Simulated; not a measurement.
## Run report: LuRh$_{3}$B, single-point calculation (part 1 of 2)

The run: single-point calculation of LuRh$_{3}$B (Pm-3m, 20 atoms in the cell). Method and program: DFT, PBEsol, plane waves, PAW, no spin polarisation.

The structure was built on a prototype by a generator; it need not be a known phase.

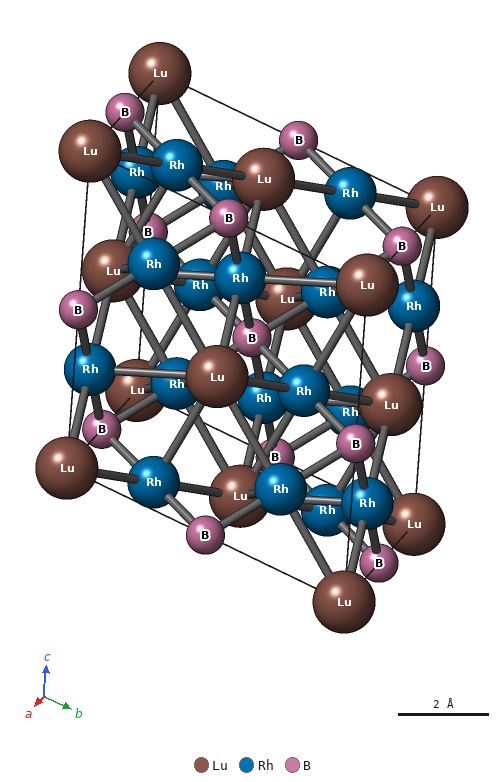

Fig. 1: The structure as given in the input (ball-and-stick view of the cell of the calculation, seen slightly off an axis). An atom can appear more than once, as a periodic image.

## Summary

```csv
quantity,value
outcome,converged
space group (tolerance 0.01 Å),Pm-3m (221)
electrons treated,316
free energy,−135137.5040 eV
Fermi energy,19.452 eV
gap on the k-point mesh,none (metallic)
pressure,−0.02 GPa
largest force (length of the vector),under 0.001 eV/Å
hardware,"8 threads of AMD EPYC (Zen 3), 32 GiB of memory available, shared host"
wall time,6.9 s (CPU time 47 s)
peak memory,1.5 GiB
```

## Input
```yaml
crystal:
  lattice:
    - [-4.1209463642, 4.1209463642, 4.1209463642]
    - [4.1209463642, -4.1209463642, 4.1209463642]
    - [4.1209463642, 4.1209463642, -4.1209463642]
  atoms:
    - { symbol: Lu, position: [0.5, 0.0, 0.5] }
    - { symbol: Lu, position: [0.0, 0.5, 0.5] }
    - { symbol: Lu, position: [0.0, 0.0, 0.0] }
    - { symbol: Lu, position: [0.5, 0.5, 0.0] }
    - { symbol: Rh, position: [0.5, 0.25, 0.25] }
    - { symbol: Rh, position: [0.0, 0.75, 0.25] }
    - { symbol: Rh, position: [0.0, 0.25, 0.75] }
    - { symbol: Rh, position: [0.5, 0.75, 0.75] }
    - { symbol: Rh, position: [0.75, 0.5, 0.75] }
    - { symbol: Rh, position: [0.25, 0.0, 0.75] }
    - { symbol: Rh, position: [0.25, 0.5, 0.25] }
    - { symbol: Rh, position: [0.75, 0.0, 0.25] }
    - { symbol: Rh, position: [0.25, 0.25, 0.5] }
    - { symbol: Rh, position: [0.75, 0.75, 0.5] }
    - { symbol: Rh, position: [0.75, 0.25, 0.0] }
    - { symbol: Rh, position: [0.25, 0.75, 0.0] }
    - { symbol: B, position: [0.5, 0.5, 0.5] }
    - { symbol: B, position: [0.0, 0.0, 0.5] }
    - { symbol: B, position: [0.0, 0.5, 0.0] }
    - { symbol: B, position: [0.5, 0.0, 0.0] }
basis:
  ecutwfc: 420
  xc_grid: 2
kpoints:
  mp_grid: { grid: [4, 4, 4], shift: [0.5, 0.5, 0.5] }
hamiltonian:
  xc: pbesol
scf:
  occupations: { method: gaussian, width: 0.05 }
output:
  forces: true
  eigenvalues: true
  stress: true
```

Run as:
```bash
dft run input.yaml --threads 8 --pin off --max-ram 14336MiB --backend cpu --events-out ev --progress --plain --runs-dir out
```

## Output
```
Engine: dft, x86_64-unknown-linux-gnu
Pseudopotentials: kind: paw
Pseudopotential: Lu, paw, valence charge 25, recommended cutoff 420 eV (normal), Lu.paw
Pseudopotential: Rh, paw, valence charge 17, recommended cutoff 420 eV (normal), Rh.paw
Pseudopotential: B, paw, valence charge 3, recommended cutoff 420 eV (normal), B.paw
Functional definition: PBEsol
  exchange = pbesol_x
  correlation = pbesol_c
Crystal: 20 atoms, lattice volume = 279.931 Å³
Basis set: ecut = 420 eV, 5425 PW (Γ), exchange–correlation on 96×96×96 points (8 copies of the dense FFT grid, shifted against one another)
Bands: 190, of which v1, the nominal top of the filled ones, is band 158 counted from 1 (157 counted from 0)
Symmetry: 192 space group operations
Space group: Pm-3m (ITA 221), of the structure as read, at distance tolerance 6.5e-5 Å
k-points: 6 of 64
Non-local potential: Lu, projectors of the file, l = 0: 3, l = 1: 2, l = 2: 2, l = 3: 3
Non-local potential: Rh, projectors of the file, l = 0: 3, l = 1: 2, l = 2: 2, l = 3: 1
Non-local potential: B, projectors of the file, l = 0: 2, l = 1: 2, l = 2: 1
PAW form: soft (Blöchl's): semilocal exchange-correlation on the pseudo side does not see the compensation charge
PAW frozen core: Lu, regenerated for the run's functional, and the local potential with it (the file was generated under x = pbe(κ = 0.804, μ = 0.2195149727645171), c = pbe(β = 0.06672455060314922))
PAW frozen core: Rh, regenerated for the run's functional, and the local potential with it (the file was generated under x = pbe(κ = 0.804, μ = 0.2195149727645171), c = pbe(β = 0.06672455060314922))
PAW frozen core: B, regenerated for the run's functional, and the local potential with it (the file was generated under x = pbe(κ = 0.804, μ = 0.2195149727645171), c = pbe(β = 0.06672455060314922))
PAW one-centre angular grid: Lu, 590 points (default); XC on 64 Gauss nodes
PAW one-centre angular grid: Rh, 590 points (default); XC on 64 Gauss nodes
PAW one-centre angular grid: B, 110 points (default); XC on 64 Gauss nodes
Initial density: superposition of atomic densities (neutral atoms: chi_scale 0, normalization atom), corrected by the library's trained network
Initial wavefunctions: pseudopotential atomic-orbital guess
Functional: x = pbesol(κ = 0.804, μ = 0.12345679012345678), c = pbesol(β = 0.046)
SCF iter   1: F=—  HF=-135137.549732 eV  |F-HF|=—  |Δ(HF+E_count)|=         —  Δρ=7.12e-3  dr2=1.96e-1  ethr=1.77e-3  ⟨swp⟩=5.2  Hψ=4846  notcnv=0  defer=22
preconditioner: auto → Kerker (q_TF=auto, 2.784 Å⁻¹)  [metal: Δε(μ)=0.016 eV  Ē_g=9.525 eV  σ=0.050 eV  W_gap=0.18  n_scr=86 (ndim 8)  ℏωp=32.3 eV  f_vac=0.000  D(μ)=17.49/eV (n_scr^D=176)]
SCF iter   2: F=—  HF=-135137.514701 eV  |F-HF|=—  |Δ(HF+E_count)|=   3.50e-2  Δρ=3.40e-3  dr2=5.45e-2  ethr=6.19e-5  ⟨swp⟩=2.7  Hψ=2323  notcnv=0  defer=127
SCF iter   3: F=—  HF=-135137.507051 eV  |F-HF|=—  |Δ(HF+E_count)|=   7.65e-3  Δρ=1.10e-3  dr2=3.65e-3  ethr=1.72e-5  ⟨swp⟩=2.0  Hψ=1534  notcnv=0  defer=127
SCF iter   4: F=—  HF=-135137.505755 eV  |F-HF|=—  |Δ(HF+E_count)|=   1.30e-3  Δρ=7.01e-4  dr2=2.72e-3  ethr=1.15e-6  ⟨swp⟩=3.0  Hψ=2036  notcnv=0  defer=127
SCF iter   5: F=—  HF=-135137.504717 eV  |F-HF|=—  |Δ(HF+E_count)|=   1.04e-3  Δρ=3.50e-4  dr2=5.17e-4  ethr=8.60e-7  ⟨swp⟩=2.2  Hψ=1886  notcnv=0  defer=127
SCF iter   6: F=—  HF=-135137.504707 eV  |F-HF|=—  |Δ(HF+E_count)|=   1.01e-5  Δρ=1.30e-4  dr2=6.12e-5  ethr=1.64e-7  ⟨swp⟩=2.0  Hψ=2231  notcnv=0  defer=142
SCF iter   7: F=—  HF=-135137.504049 eV  |F-HF|=—  |Δ(HF+E_count)|=   6.58e-4  Δρ=2.20e-5  dr2=1.24e-6  ethr=1.94e-8  ⟨swp⟩=2.8  Hψ=2656  notcnv=0  defer=142
SCF iter   8: F=-135137.504048 eV  HF=-135137.504048 eV  |F-HF|=3.41e-8  |Δ(HF+E_count)|=   3.22e-7  Δρ=4.11e-6  dr2=4.31e-8  ethr=3.16e-11  ⟨swp⟩=12.0  Hψ=8262  notcnv=0
SCF 1 converged in 8 iterations: F = -135137.504048 eV  dr2 = 4.31e-8
  greatest PAW one-centre occupation: 1.000 electrons in one spin orbital (limit 2), on the Rh atom at site 15 (counted from 0), in its partial waves of l = 0
```

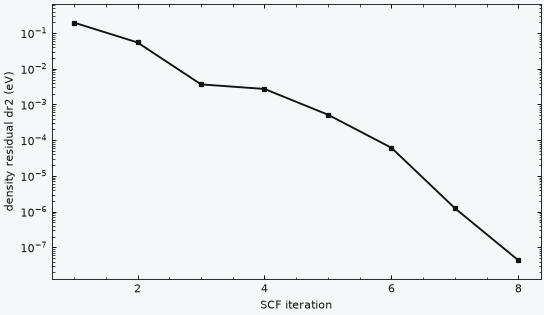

Fig. 2: Convergence of the self-consistent field: density residual dr2 against the SCF iteration. The residual falls at every step.

```
SCF converged after 8 iterations
Free energy (F): -135137.504048 eV
Harris-Foulkes:  -135137.504048 eV  (|F-HF|=3.41e-8)
Internal energy: -135137.481941 eV  (E = F + TS)
E sigma→0 (E₀):  -135137.492995 eV
Entropy (-TS):   -0.022107 eV (-1.105 meV/atom)
Fermi energy:    19.452474 eV
--- Per-component energies (eV) ---
  E_band       = -737.020188
  E_kinetic    = 8786.920760
  E_local      = -44384.530709  (includes V_loc(G=0)·N_el)
  E_nonlocal   = 6662.612277
  E_hartree    = 17313.447051
  E_xc         = -3655.688327
  E_vxc        = -4537.092252  (∫ρ·V_xc dr)
  E_paw        = -71620.034351  (= ΣΔE_a)
  E_vpaw       = -1891.810416  (= ΣTr[D̂ρ^β])
  E_aug_tail   = 0.010056  (compensation charges beyond the density's cutoff)
  E_ewald      = -48248.360610
  E_core_change = 8.141911  (= ΣΔE_core)
  E_smearing   = -0.022107  (= −TS)
  E_closure    = -0.000000  (closes the sum)
  Σ components = -135137.504048   (vs F -135137.504048, Δ=0.00e0)
--- Forces (eV/Å), atoms counted from 1 ---
  atom   1  Lu     0.00000000    -0.00000000     0.00000000
  atom   2  Lu     0.00000000    -0.00000000     0.00000000
  atom   3  Lu     0.00000000    -0.00000000     0.00000000
  atom   4  Lu     0.00000000    -0.00000000     0.00000000
  atom   5  Rh     0.00000000    -0.00000000     0.00000000
  atom   6  Rh    -0.00000000     0.00000000    -0.00000000
  atom   7  Rh     0.00000000     0.00000000    -0.00000000
  atom   8  Rh     0.00000000    -0.00000000     0.00000000
  atom   9  Rh    -0.00000000     0.00000000     0.00000000
  atom  10  Rh    -0.00000000     0.00000000     0.00000000
  atom  11  Rh    -0.00000000     0.00000000    -0.00000000
  atom  12  Rh     0.00000000     0.00000000     0.00000000
  atom  13  Rh     0.00000000     0.00000000     0.00000000
  atom  14  Rh     0.00000000     0.00000000     0.00000000
  atom  15  Rh    -0.00000000    -0.00000000    -0.00000000
  atom  16  Rh    -0.00000000     0.00000000     0.00000000
  atom  17  B     -0.00000000     0.00000000    -0.00000000
  atom  18  B     -0.00000000     0.00000000     0.00000000
  atom  19  B     -0.00000000     0.00000000     0.00000000
  atom  20  B     -0.00000000    -0.00000000    -0.00000000
  max |Σ_I F_I| component: 5.27e-26 eV/Å
--- Stress (GPa, compression-positive) ---
       -0.022309       0.000000      -0.000000
        0.000000      -0.022309       0.000000
        0.000000      -0.000000      -0.022309
  P = ⅓ Tr σ = -0.0223 GPa (-0.223 kbar)
--- Band table (eV; the first three rows and the last of 6) ---
  k-point 0: bands = ["-58.7294", "-58.7136", "-58.7136", "-58.7136", "-58.7034", "-58.7034", "-58.7034", "-58.6993", "-58.6993", "-58.6993", "-58.6935", "-58.6935", "-35.5947", "-35.5942", "-35.5942", "-35.5942", "-27.1072", "-27.1072", "-27.1072", "-27.0398", "-26.9934", "-26.9934", "-26.9672", "-26.9672", "-26.9672", "-26.8977", "-26.8977", "-26.8977", "-26.5757", "-26.5757", "-26.5757", "-26.5274", "-26.5274", "-26.5274", "-26.5268", "-26.5268", "-26.5268", "-26.5028", "-26.4959", "-26.4959",
      "-26.4713", "-26.4713", "-26.4642", "-26.4589", "-26.4589", "-26.4589", "-26.4583", "-26.4583", "-26.4583", "-26.4117", "-26.4117", "-26.4117", "-6.3797", "-6.3797", "-6.3797", "-6.3724", "-6.3724", "-6.3724", "-6.3473", "-6.3468", "-6.3468", "-6.3468", "-6.3373", "-6.3373", "9.4442", "11.0537", "11.0537", "11.0537", "13.7040", "13.7040", "13.7040", "13.8856", "13.8856", "13.8856", "13.9814", "14.6647", "14.6647", "14.6647", "14.8790", "15.0253",
      "15.0253", "15.3469", "15.3469", "15.4801", "15.4801", "15.4801", "15.5702", "15.5702", "15.5702", "15.5802", "15.5802", "15.5802", "15.5944", "15.5944", "15.5944", "15.6166", "15.6166", "15.6166", "15.6212", "15.6212", "15.6237", "15.6237", "15.6237", "15.6391", "15.6419", "15.6941", "15.6988", "15.6988", "15.7380", "15.7380", "15.7380", "15.7929", "15.7929", "15.7929", "16.2522", "16.2522", "16.2522", "16.5461", "16.5461", "16.5461",
      "16.7131", "16.7131", "16.7131", "16.7259", "16.7259", "16.8543", "16.8543", "16.8543", "17.0714", "17.0714", "17.0714", "17.2226", "17.2226", "17.2226", "17.2844", "17.2844", "17.2844", "17.2934", "17.6644", "17.6644", "17.6644", "17.8016", "17.8016", "17.9423", "17.9423", "17.9423", "18.4196", "18.4196", "18.4422", "18.4422", "18.4422", "18.6200", "18.6200", "18.6200", "18.6254", "19.0353", "19.0353", "19.0353", "19.2071", "19.7299",
      "20.7883", "20.7883", "21.0205", "21.0205", "21.0205", "21.8039", "21.8039", "21.8039", "22.3659", "22.3659", "22.3659", "22.9868", "22.9868", "22.9868", "23.1461", "23.1461", "23.1461", "23.7167", "23.7167", "24.2607", "24.8608", "24.8608", "24.8608", "25.1304", "25.1304", "25.1500", "25.1500", "25.1500", "25.7807", "25.7807"]
```
